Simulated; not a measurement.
# IrF: from a guess to a relaxed structure

Aim: relax a trial structure of IrF and see where it ends.

Method: DFT PBE, scalar-relativistic, plane waves, PAW.

2 further runs of the same task are left out: 1 that didn't finish, 1 set aside as unsound or not needed.

## 1. The structure to begin with

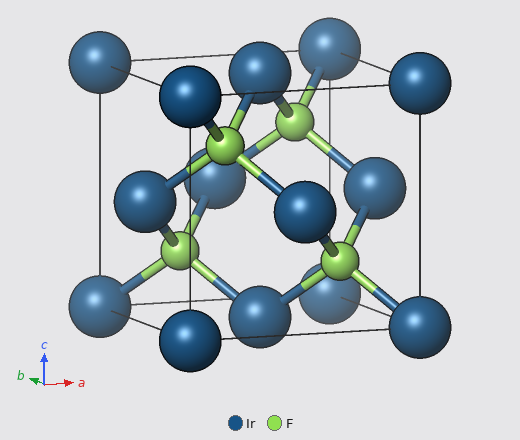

Start, viewed slightly off an axis; iridium blue, fluorine green. Atoms on the faces are drawn again on the opposite ones. The cell drawn here is the conventional one.

Coordinates:

```cif
data_structure
_symmetry_space_group_name_H-M 'P 1'
_symmetry_Int_Tables_number 1
_cell_length_a 3.2578
_cell_length_b 3.2578
_cell_length_c 3.2578
_cell_angle_alpha 60.000
_cell_angle_beta 60.000
_cell_angle_gamma 60.000
_cell_volume 24.45
loop_
_atom_site_label
_atom_site_type_symbol
_atom_site_fract_x
_atom_site_fract_y
_atom_site_fract_z
_atom_site_occupancy
Ir1 Ir 0.00000 0.00000 0.00000 1
F1 F 0.25000 0.25000 0.25000 1
```

Recipe of the guess: species swapped into a database cell of AgO (F-43m, No. 216), with Ir on the Ag sites and F on the O sites. Lengths come from tabulated atomic sizes and are only a guess.

## 2. Probe: one point on a coarse mesh

The input, input.yaml:

```yaml
crystal:
  lattice:
    - [0.0, 2.30361251, 2.30361251]
    - [2.30361251, 0.0, 2.30361251]
    - [2.30361251, 2.30361251, 0.0]
  atoms:
    - { symbol: Ir, position: [0.0, 0.0, 0.0], spin: 1.0 }
    - { symbol: F, position: [0.25, 0.25, 0.25] }
basis:
  ecutwfc: 420
kpoints:
  mp_grid: { grid: [6, 6, 6] }
hamiltonian:
  xc: pbe
scf:
  occupations: { method: gaussian, width: 0.1 }
  lower_state_search: "off"
output:
  forces: true
  stress: true
  eigenvalues: true
  populations: true
magnetization:
  spin_polarized: true
```

Launch:

```bash
$ dft run input.yaml --threads 1 --pin off --max-ram 2560MiB --backend cpu --events-out ev --progress --plain --runs-dir out
```

Output (excerpt; [...] marks lines left out):

```text
[...]
SCF converged after 16 iterations
Magnetization: 1.9996 μB (12.9998 up, 11.0002 down)
Absolute magnetization: 2.0317 μB (∫|ρ↑−ρ↓|, with the PAW one-centre terms)
Spin contamination: 0.0109 ħ² per cell (⟨S²⟩ above its minimum at these occupations)
Per-site moments (μB) at R_I (Å): [(1.2394570116672177, 0.8229321185809491), (0.22742989733070088, 0.8229321185809491)]
Free energy (F): -12737.036039 eV
[...]
E sigma→0 (E₀):  -12737.033893 eV
Entropy (-TS):   -0.004291 eV (-2.145 meV/atom)
Fermi energy:    17.662922 eV
[...]
--- Forces (eV/Å), atoms counted from 1 ---
  atom   1  Ir    -0.00000000     0.00000000     0.00000000
  atom   2  F      0.00000000    -0.00000000     0.00000000
[...]
--- Stress (GPa, compression-positive) ---
       63.683604      -0.000000       0.000000
        0.000000      63.683604       0.000000
       -0.000000       0.000000      63.683604
  P = ⅓ Tr σ = 63.6836 GPa (636.836 kbar)
--- Band table (eV; the first three rows and the last of 32) ---
  k-point 0 ↑: bands = ["-75.1349", "-32.2182", "-32.2182", "-32.2182", "-10.9612", "6.5251", "6.5251", "6.5251", "13.2040", "15.0241", "15.0241", "17.6010", "17.6010", "17.6010", "31.1763", "31.1763", "31.1763"]
[...]
--- Löwdin populations: 2 sites ---
  site symbol       q [e]    m [muB]
     0     Ir     16.4026     1.7421
     1      F      7.4103     0.2616
  spilling = 0.007796 (of n_electrons = 24.000000)
```

Run time: 2.6 s. Hardware: 1 thread of Arm Neoverse V2, shared host; peak memory 0.26 GiB.

Per atom:

```
atom  moment in the atom's sphere (μB)  Löwdin electrons
 Ir1                              1.24             16.40
  F2                              0.23              7.41
```

The Löwdin counts miss 0.19 of the 24 electrons, which the atomic orbitals do not span, so they are no charges.

The probe gives pressure 63.7 GPa, largest force 0.00 eV/Å, gap on this mesh none (metal). A cheap, loose relaxation comes first.

## 3. Rough relaxation on the coarse mesh

Changes to input.yaml since step 2:

```diff
@@ -24 +24,6 @@
   spin_polarized: true
+relax:
+  adjacent_minimum: "off"
+  f_tol: 0.04
+  max_steps: 70
+  cell: { stress_tol: 0.4 }
```

Launch:

```bash
$ dft run input.yaml --threads 1 --pin off --max-ram 2560MiB --backend cpu --events-out ev --progress --plain --runs-dir out
```

Output:

```text
Warning: RAYON_NUM_THREADS=1 ignored (pool sized by the plan → 1); use --threads N
Engine: dft, aarch64-unknown-linux-gnu
Pseudopotentials: kind: paw
Pseudopotential: Ir, paw, valence charge 17, recommended cutoff 420 eV (normal), Ir.paw
Pseudopotential: F, paw, valence charge 7, recommended cutoff 420 eV (normal), F.paw
Functional definition: PBE
  parameter kappa = 0.804
  parameter beta = 0.06672455060314922
  exchange = pbe_x(kappa = kappa, mu = beta*pi^2/3)
  correlation = pbe_c(beta = beta)
Crystal: 2 atoms, lattice volume = 24.449 Å³
Basis set: ecut = 420 eV, 531 PW (Γ), exchange–correlation on 48×48×48 points (8 copies of the dense FFT grid, shifted against one another)
Bands: 17, of which v1, the nominal top of the filled ones, is band 12 counted from 1 (11 counted from 0)
Symmetry: 24 space group operations
Space group: F-43m (ITA 216), of the structure as read, at distance tolerance 2.9e-5 Å
Magnetic group: BNS 216.74 (UNI 1576), of the structure as read, at distance tolerance 2.9e-5 Å
k-points: 16 of 216 (time reversal used)
Non-local potential: Ir, projectors of the file, l = 0: 3, l = 1: 2, l = 2: 2, l = 3: 1
Non-local potential: F, projectors of the file, l = 0: 2, l = 1: 2, l = 2: 1
PAW form: soft (Blöchl's): semilocal exchange-correlation on the pseudo side does not see the compensation charge
PAW one-centre angular grid: Ir, 590 points (default); XC on 64 Gauss nodes
PAW one-centre angular grid: F, 110 points (default); XC on 64 Gauss nodes
Initial density: superposition of atomic densities (chi_scale 0.1, normalization cell, long waves kept (reshape's long-wave potential 0.00 eV rms))
Starting moments: Σ|m| = 1 μB on 1 of 2 sites
Initial wavefunctions: pseudopotential atomic-orbital guess
Functional: x = pbe(κ = 0.804, μ = 0.2195149727645171), c = pbe(β = 0.06672455060314922)
SCF iter   1: F=—  HF=-12742.388537 eV  |F-HF|=—  |Δ(HF+E_count)|=         —  Δρ=1.91e-1 (↑1.49e-1 ↓1.91e-1)  dr2=2.72e1  dr2_m=2.56e-1  M=0.426 μB ∫|m|=0.427 μB  β_m=0.30  ethr=3.10e-3  ⟨swp⟩=4.9  Hψ=2381  notcnv=0
preconditioner: auto → none  [metal: Δε(μ)=0.052 eV  Ē_g=14.713 eV  σ=0.100 eV  W_gap=0.29  n_scr=8 (ndim 8)  ℏωp=30.0 eV  f_vac=0.000  D(μ)=1.77/eV (n_scr^D=14)  sad-step TF]
SCF iter   2: F=—  HF=-12737.477473 eV  |F-HF|=—  |Δ(HF+E_count)|=    4.91e0  Δρ=6.16e-2 (↑3.81e-2 ↓6.16e-2)  dr2=2.68e0  dr2_m=7.81e-2  M=0.579 μB ∫|m|=0.579 μB  β_m=0.30  ethr=3.10e-3  ⟨swp⟩=3.0  Hψ=1302  notcnv=0  defer=22
SCF iter   3: F=—  HF=-12736.915410 eV  |F-HF|=—  |Δ(HF+E_count)|=   5.62e-1  Δρ=2.60e-2 (↑2.60e-2 ↓2.56e-2)  dr2=2.48e-1  dr2_m=3.06e-2  M=0.752 μB ∫|m|=0.753 μB  β_m=1.00  ethr=3.10e-3  ⟨swp⟩=2.8  Hψ=1078  notcnv=0  defer=14
SCF iter   4: F=—  HF=-12736.915547 eV  |F-HF|=—  |Δ(HF+E_count)|=   1.37e-4  Δρ=1.36e-2 (↑1.10e-2 ↓1.36e-2)  dr2=4.59e-2  dr2_m=1.26e-2  M=0.921 μB ∫|m|=0.923 μB  β_m=1.00  ethr=1.03e-3  ⟨swp⟩=2.8  Hψ=1040  notcnv=0  defer=9
SCF iter   5: F=—  HF=-12736.925853 eV  |F-HF|=—  |Δ(HF+E_count)|=   1.03e-2  Δρ=8.33e-3 (↑7.29e-3 ↓8.33e-3)  dr2=9.60e-4  dr2_m=1.27e-2  M=1.093 μB ∫|m|=1.097 μB  β_m=1.00  ethr=1.91e-4  ⟨swp⟩=2.3  Hψ=942  notcnv=0  defer=9
SCF iter   6: F=—  HF=-12736.939487 eV  |F-HF|=—  |Δ(HF+E_count)|=   1.36e-2  Δρ=1.09e-2 (↑9.90e-3 ↓1.09e-2)  dr2=1.87e-3  dr2_m=2.34e-2  M=1.333 μB ∫|m|=1.339 μB  β_m=1.00  ethr=4.00e-6  ⟨swp⟩=2.0  Hψ=913  notcnv=0  defer=9
SCF iter   7: F=—  HF=-12736.962019 eV  |F-HF|=—  |Δ(HF+E_count)|=   2.25e-2  Δρ=1.28e-2 (↑1.22e-2 ↓1.28e-2)  dr2=3.15e-4  dr2_m=3.49e-2  M=1.627 μB ∫|m|=1.636 μB  β_m=1.00  ethr=4.00e-6  ⟨swp⟩=2.0  Hψ=1006  notcnv=0  defer=9
SCF iter   8: F=—  HF=-12736.992473 eV  |F-HF|=—  |Δ(HF+E_count)|=   3.05e-2  Δρ=1.09e-2 (↑1.05e-2 ↓1.09e-2)  dr2=3.43e-3  dr2_m=2.43e-2  M=1.865 μB ∫|m|=1.879 μB  β_m=1.00  ethr=1.31e-6  ⟨swp⟩=2.2  Hψ=982  notcnv=0  defer=9
SCF iter   9: F=—  HF=-12737.012234 eV  |F-HF|=—  |Δ(HF+E_count)|=   1.98e-2  Δρ=5.60e-3 (↑5.14e-3 ↓5.60e-3)  dr2=2.67e-3  dr2_m=5.47e-3  M=1.969 μB ∫|m|=1.989 μB  β_m=1.00  ethr=1.31e-6  ⟨swp⟩=2.1  Hψ=984  notcnv=0  defer=9
SCF iter  10: F=—  HF=-12737.024327 eV  |F-HF|=—  |Δ(HF+E_count)|=   1.21e-2  Δρ=3.83e-3 (↑3.12e-3 ↓3.83e-3)  dr2=8.22e-3  dr2_m=3.89e-4  M=1.987 μB ∫|m|=2.011 μB  β_m=0.30  ethr=1.31e-6  ⟨swp⟩=3.0  Hψ=1159  notcnv=0  defer=10
Mixer restart at iter 10: flushing history
spin-set hold released at iteration 10 (site moments contracting): the magnetisation degrees of freedom join the quasi-Newton model from the next iteration; the mixer history was flushed
SCF iter  11: F=—  HF=-12737.028892 eV  |F-HF|=—  |Δ(HF+E_count)|=   4.56e-3  Δρ=1.89e-3 (↑1.89e-3 ↓1.48e-3)  dr2=2.50e-4  dr2_m=4.64e-4  M=1.996 μB ∫|m|=2.022 μB  β_m=0.39  ethr=1.31e-6  ⟨swp⟩=2.2  Hψ=979  notcnv=0  defer=10
SCF iter  12: F=—  HF=-12737.033512 eV  |F-HF|=—  |Δ(HF+E_count)|=   4.62e-3  Δρ=1.26e-3 (↑1.26e-3 ↓1.06e-3)  dr2=1.27e-4  dr2_m=2.63e-4  M=1.998 μB ∫|m|=2.025 μB  β_m=0.61  ethr=1.04e-6  ⟨swp⟩=2.0  Hψ=890  notcnv=0  defer=10
SCF iter  13: F=—  HF=-12737.035936 eV  |F-HF|=—  |Δ(HF+E_count)|=   2.42e-3  Δρ=3.65e-4 (↑1.17e-4 ↓3.65e-4)  dr2=1.43e-5  dr2_m=1.22e-5  M=2.000 μB ∫|m|=2.031 μB  β_m=0.63  ethr=5.29e-7  ⟨swp⟩=2.0  Hψ=917  notcnv=0  defer=10
SCF iter  14: F=—  HF=-12737.036035 eV  |F-HF|=—  |Δ(HF+E_count)|=   9.95e-5  Δρ=1.83e-4 (↑1.83e-4 ↓9.66e-5)  dr2=2.69e-6  dr2_m=4.08e-6  M=2.000 μB ∫|m|=2.031 μB  β_m=0.66  ethr=5.94e-8  ⟨swp⟩=2.0  Hψ=872  notcnv=0  defer=10
SCF iter  15: F=—  HF=-12737.036038 eV  |F-HF|=—  |Δ(HF+E_count)|=   3.23e-6  Δρ=3.78e-5 (↑3.78e-5 ↓3.32e-5)  dr2=4.85e-8  dr2_m=2.68e-7  M=2.000 μB ∫|m|=2.031 μB  β_m=0.71  ethr=4.17e-10  ⟨swp⟩=4.9  Hψ=2533  notcnv=0
iter 16 did not close the SCF: its close was put off until two iterations running show no level that it waits for move by more than its bar (scf_convergence_deferred on its scf_iter line)
SCF iter  16: F=-12737.036039 eV  HF=-12737.036039 eV  |F-HF|=4.71e-9  |Δ(HF+E_count)|=   3.10e-7  Δρ=4.03e-6 (↑3.90e-6 ↓4.03e-6)  dr2=6.57e-10  dr2_m=3.21e-9  M=2.000 μB ∫|m|=2.032 μB  β_m=0.86  ethr=2.02e-10  ⟨swp⟩=5.0  Hψ=2219  notcnv=0
SCF iter  17: F=-12737.036039 eV  HF=-12737.036039 eV  |F-HF|=9.46e-11  |Δ(HF+E_count)|=   6.38e-9  Δρ=8.50e-7 (↑5.28e-7 ↓8.50e-7)  dr2=3.24e-11  dr2_m=1.03e-10  M=2.000 μB ∫|m|=2.032 μB  ethr=2.74e-12  ⟨swp⟩=1.1  Hψ=1520  notcnv=0
SCF 1 converged in 17 iterations: F = -12737.036039 eV  dr2 = 3.24e-11
relax step   1: F+E_penalty+E_count = -12737.03603877 eV  Δ(F+E_penalty+E_count) = +0.000e0 eV  max|allowed force component| = 3.701e-16 eV/Å  Δτ_max = 0.0000 Å  P = +63.684 GPa  Ω = 24.449 Å³  (17 SCF iters, dr2 threshold 1.00e-7 eV, accepted)
[... from here on, the SCF cycles and remarks between the steps are left out ...]
relax step   2: F+E_penalty+E_count = -12737.99234770 eV  Δ(F+E_penalty+E_count) = -9.563e-1 eV  max|allowed force component| = 3.099e-16 eV/Å  Δτ_max = 0.0000 Å  P = +23.257 GPa  Ω = 28.202 Å³  energy of the carried Pulay correction = -1.041e-2 eV  (7 SCF iters, dr2 threshold 2.00e-7 eV, accepted)
relax step   3: F+E_penalty+E_count = -12738.22378552 eV  Δ(F+E_penalty+E_count) = -2.314e-1 eV  max|allowed force component| = 2.498e-16 eV/Å  Δτ_max = 0.0000 Å  P = +5.834 GPa  Ω = 30.925 Å³  energy of the carried Pulay correction = -1.708e-2 eV  (7 SCF iters, dr2 threshold 2.00e-7 eV, accepted)
relax step   4: F+E_penalty+E_count = -12738.24196911 eV  Δ(F+E_penalty+E_count) = -1.818e-2 eV  max|allowed force component| = 2.498e-16 eV/Å  Δτ_max = 0.0000 Å  P = +0.641 GPa  Ω = 31.958 Å³  energy of the carried Pulay correction = -1.945e-2 eV  (7 SCF iters, dr2 threshold 2.00e-7 eV, accepted)
relax step   5: F+E_penalty+E_count = -12738.24194430 eV  Δ(F+E_penalty+E_count) = +2.481e-5 eV  max|allowed force component| = 3.192e-16 eV/Å  Δτ_max = 0.0000 Å  P = +0.018 GPa  Ω = 32.090 Å³  energy of the carried Pulay correction = -1.975e-2 eV  (5 SCF iters, dr2 threshold 2.00e-7 eV, accepted)
relax step   6: F+E_penalty+E_count = -12738.35885260 eV  Δ(F+E_penalty+E_count) = -1.169e-1 eV  max|allowed force component| = 3.284e-16 eV/Å  Δτ_max = 0.0000 Å  P = +5.437 GPa  Ω = 32.090 Å³  stress off target by 5.44e0 GPa  SCF on the basis re-selected at this cell (its energy is not comparable with the rows above)  (8 SCF iters)
relax step   7: F+E_penalty+E_count = -12738.38173978 eV  Δ(F+E_penalty+E_count) = -2.289e-2 eV  max|allowed force component| = 2.035e-16 eV/Å  Δτ_max = 0.0000 Å  P = +1.839 GPa  Ω = 33.282 Å³  energy of the carried Pulay correction = -3.599e-3 eV  (7 SCF iters, dr2 threshold 2.00e-7 eV, accepted)
relax step   8: F+E_penalty+E_count = -12738.38305332 eV  Δ(F+E_penalty+E_count) = -1.314e-3 eV  max|allowed force component| = 2.405e-16 eV/Å  Δτ_max = 0.0000 Å  P = +0.020 GPa  Ω = 34.047 Å³  energy of the carried Pulay correction = -6.576e-3 eV  (6 SCF iters, dr2 threshold 2.00e-7 eV, accepted)
relax step   9: F+E_penalty+E_count = -12738.39013729 eV  Δ(F+E_penalty+E_count) = -7.084e-3 eV  max|allowed force component| = 2.498e-16 eV/Å  Δτ_max = 0.0000 Å  P = +0.082 GPa  Ω = 34.047 Å³  stress off target by 8.24e-2 GPa  SCF on the basis re-selected at this cell (its energy is not comparable with the rows above)  (6 SCF iters)
basis re-selected at this cell: Δ(F+E_penalty+E_count) = -7.084e-3 eV, ΔP = +0.063 GPa vs the last step (what re-selecting the basis moved, of the pressure what is left beyond the Pulay correction that the steps carried, after the strain that the cell walked since its last selection, with what the two solves' SCF thresholds leave and, on support functions, any second-order correction that the steps lacked; it is no measure of the basis error at this ecutwfc). The dense FFT grid was sized anew with the basis: this SCF ran on 25×25×25 points, the steps before it on 24×24×24, so part of this shift can come from that change (see relax.cell in the input reference). This SCF's stress stands 8.24e-2 GPa from its target on what of the cell is left free (relax.cell.stress_tol is 4.00e-1 GPa) and its largest allowed force component is 2.50e-16 eV/Å (relax.f_tol is 4.00e-2 eV/Å): within both
SCF converged after 6 iterations
Magnetization: 2.0571 μB (13.0285 up, 10.9715 down)
Absolute magnetization: 2.1302 μB (∫|ρ↑−ρ↓|, with the PAW one-centre terms)
Spin contamination: 0.0331 ħ² per cell (⟨S²⟩ above its minimum at these occupations)
Per-site moments (μB) at R_I (Å): [(1.4968613818949845, 0.918975144525389), (0.1711649628072437, 0.918975144525389)]
Free energy (F): -12738.390137 eV
Harris-Foulkes:  -12738.390137 eV  (|F-HF|=6.40e-10)
Internal energy: -12738.383359 eV  (E = F + TS)
E sigma→0 (E₀):  -12738.386748 eV
Entropy (-TS):   -0.006778 eV (-3.389 meV/atom)
Fermi energy:    10.365517 eV
--- Per-component energies (eV) ---
  E_band       = -322.423009
  E_kinetic    = 829.357189
  E_local      = -2420.523645  (includes V_loc(G=0)·N_el)
  E_nonlocal   = 149.224781
  E_hartree    = 907.402764
  E_xc         = -343.146691
  E_vxc        = -395.960995  (∫ρ·V_xc dr)
  E_paw        = -9424.978108  (= ΣΔE_a)
  E_vpaw       = -299.328231  (= ΣTr[D̂ρ^β])
  E_aug_tail   = 0.002076  (compensation charges beyond the density's cutoff)
  E_ewald      = -2435.721725
  E_smearing   = -0.006778  (= −TS)
  E_closure    = 0.000000  (closes the sum)
  Σ components = -12738.390137   (vs F -12738.390137, Δ=0.00e0)
--- Forces (eV/Å), atoms counted from 1 ---
  atom   1  Ir    -0.00000000     0.00000000     0.00000000
  atom   2  F      0.00000000    -0.00000000    -0.00000000
  max |Σ_I F_I| component: 1.67e-16 eV/Å
--- Stress (GPa, compression-positive) ---
        0.082424      -0.000000      -0.000000
       -0.000000       0.082424       0.000000
       -0.000000       0.000000       0.082424
  P = ⅓ Tr σ = 0.0824 GPa (0.824 kbar)
--- Band table (eV; the first three rows and the last of 32) ---
  k-point 0 ↑: bands = ["-81.3121", "-38.3575", "-38.3575", "-38.3575", "-14.7982", "2.8975", "2.8975", "2.8975", "7.4719", "9.0077", "9.0077", "10.2891", "10.2891", "10.2891", "22.7257", "22.7257", "22.7257"]
  k-point 1 ↑: bands = ["-81.3120", "-38.3650", "-38.3586", "-38.3586", "-14.7682", "2.7762", "2.9659", "2.9659", "8.2742", "8.9295", "8.9295", "9.9880", "10.3033", "10.3033", "20.0128", "22.8698", "22.8698"]
  k-point 2 ↑: bands = ["-81.3116", "-38.3798", "-38.3609", "-38.3609", "-14.7096", "2.7443", "3.0936", "3.0936", "8.7048", "8.9688", "8.9688", "10.1305", "10.1305", "10.7941", "16.5995", "22.8646", "22.8646"]
  k-point 15 ↓: bands = ["-80.3341", "-37.1525", "-37.1407", "-37.1365", "-14.3338", "3.0840", "3.5964", "3.8517", "9.2234", "9.4412", "10.2449", "11.0143", "11.5374", "15.3778", "16.5435", "19.0640", "19.3743"]
--- Relaxed structure (7 steps of the walk, 7 accepted, 2 SCFs on fresh bases) ---
  F+E_penalty+E_count = -12738.39013729 eV   max|allowed force component| = 2.498e-16 eV/Å   (the final SCF, on the basis selected at the relaxed cell)
  cell:  # Å, volume = 34.0469 Å³
    - [2.351551715002666e-33, 2.572463258522708, 2.572463258522708]
    - [2.572463258522708, -2.2062766386487114e-33, 2.572463258522708]
    - [2.572463258522708, 2.572463258522708, -4.51193293287691e-33]
  atoms:
    - { symbol: Ir, position: [1.0607355214186197e-33, -1.0224166684281279e-33, -1.234912125920856e-33] }
    - { symbol: F, position: [0.25, 0.25, 0.25] }
--- Löwdin populations: 2 sites ---
  site symbol       q [e]    m [muB]
     0     Ir     16.3753     1.8865
     1      F      7.4810     0.1867
  spilling = 0.005991 (of n_electrons = 24.000000)
```

It took 14 s on 1 thread of Arm Neoverse V2, shared host; peak memory 0.28 GiB.

The steps of the relaxation:

```csv
step,E - E(step 1) (eV/cell),largest force component (eV/Å),pressure (GPa),volume (Å³)
1,0.0000,0.0000,63.68,24.45
2,-0.9563,0.0000,23.26,28.20
3,-1.1877,0.0000,5.83,30.93
4,-1.2059,0.0000,0.64,31.96
5,-1.2059,0.0000,0.02,32.09
6,-1.3228,0.0000,5.44,32.09
7,-1.3457,0.0000,1.84,33.28
8,-1.3470,0.0000,0.02,34.05
9,-1.3541,0.0000,0.08,34.05
```

Step 1 is the start. Steps 6, 9 each repeat the geometry before them on a plane-wave basis chosen anew, so the energy can jump there without any move.

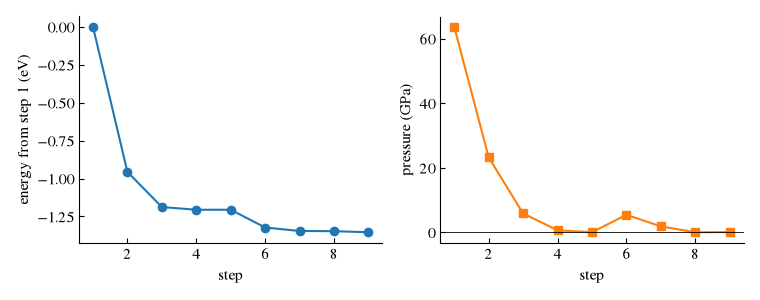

Energy and pressure along the relaxation.

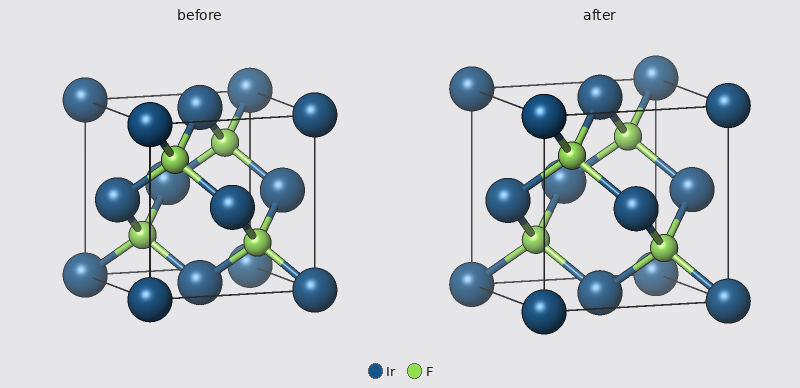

Before and after, at one scale.

Lengths and angles in the start's conventional setting:

|  | before | after | change |
| --- | --- | --- | --- |
| a (Å) | 4.607 | 5.145 | +11.7 % |
| b (Å) | 4.607 | 5.145 | +11.7 % |
| c (Å) | 4.607 | 5.145 | +11.7 % |
| volume (Å³/atom) | 12.22 | 17.02 | +39.3 % |
| shortest distance (Å) | 1.995 | 2.228 | +11.7 % |
| space group (0.01 Å) | F-43m | F-43m | same |

Forces and stress were held to the start's 24 operations: a distortion of lower symmetry was not tested.

Site by site:

```
atom  moment in the atom's sphere (μB)  Löwdin electrons
 Ir1                              1.50             16.38
  F2                              0.17              7.48
```

(Part 1 of 3 ends here.)
